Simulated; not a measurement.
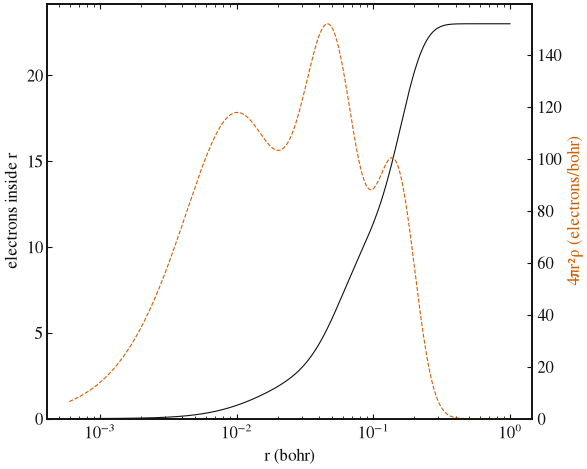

Po⁶¹⁺ (Z = 84, 23 electrons) in the configuration [Ar] 3d5. All numbers are computed, not measured: scalar-relativistic Kohn-Sham, r2SCAN, spin-unpolarised, spherical densities, finite nucleus (the in-house radial solver).

The plot shows the number of electrons inside radius r (solid) and the radial density 4πr²ρ (dashed).

Question: Describe it and give its main numbers.

Answer: The count levels off at 23 electrons. Half of them lie within 0.101 bohr, 90 % within 0.209 bohr and 99 % within 0.299 bohr. The radial density has minima at 0.0202 and 0.0960 bohr, where the count stands at 1.9 and 11.0; these part the shells that the density resolves.

Run time: the run behind this took 0.07 s of wall time on one thread (processor not recorded).
